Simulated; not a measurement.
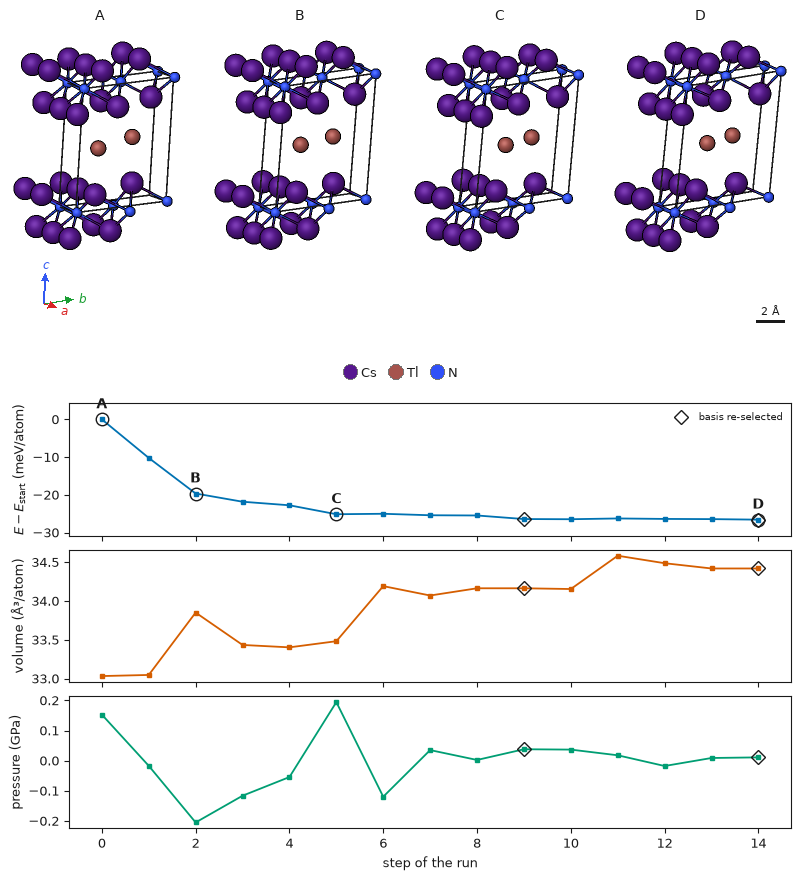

Frames of a relaxation of solid Cs$_{2}$TlN (built on the Ca2NCl-166 type type), marked on the history of the run. The picture is a ball-and-stick view of the cell of the calculation, reduced to other axes, seen slightly off an axis. Lengths and directions refer to the drawn axes.

Case: shaken.

All numbers below come from an electronic-structure code, DFT, PBEsol, plane waves, PAW. Settings: plane-wave cutoff 420 eV; k-point mesh 6 × 6 × 4; occupations fermi dirac; smearing width 0.05 eV; no spin polarisation; cell and atoms relaxed; force threshold 0.01 eV/Å; at most 120 steps.

What happens along the run?

Answer. The energy falls by 26.6 meV per atom in 12 accepted moves (14 points after the start). Largest force component: 0.44 eV/Å at the start, 0.0022 eV/Å at the end. Pressure: 0.15 GPa at the start and 0.01 GPa at the end. The SCF was repeated twice at an unchanged geometry on a basis and grid sized afresh for the cell, which shifted the energy by 0.9 meV per atom at most. A Tl atom moves most relative to the cell: 0.50 Å roughly along [0 3 1]. By element the largest moves are Tl 0.50 Å, Cs 0.30 Å, N 0.14 Å. The volume changes by +4.2 %, with a 4.056 → 4.019 Å (−0.9 %), b 6.975 → 7.291 Å (+4.5 %), c 9.553 → 9.727 Å (+1.8 %), α 84.9° → 81.0°, β 79.0° → 78.1°, γ 89.5° → 90.0°. Near-neighbour distances that change, for instance: Cs–N 3.058 → 2.736 Å, Cs–N 2.671 → 2.946 Å, Cs–N 2.642 → 2.907 Å, Cs–N 2.984 → 2.780 Å. Among the angles between lasting bonds that change: N–Cs–N 100.4° → 87.5°, Cs–N–Cs 100.4° → 87.5°, N–Cs–N 86.6° → 98.0°. Within 0.06 Å the space group is P1 at the start and C2/m at the end; at a tighter tolerance small leftover displacements or strains of the cell lower it. Cost: 11 min on 2 threads of Arm Neoverse V1, with other jobs on the host, peak memory 0.94 GiB. From step 0 to 2: a Cs atom moves most (0.19 Å), volume +2.5 %, energy −19.6 meV per atom. From step 2 to 5: a Tl atom moves most (0.31 Å), volume −1.1 %, energy −5.5 meV per atom. From step 5 to 14: a Cs atom moves most (0.06 Å), volume +2.8 %, energy −1.4 meV per atom.
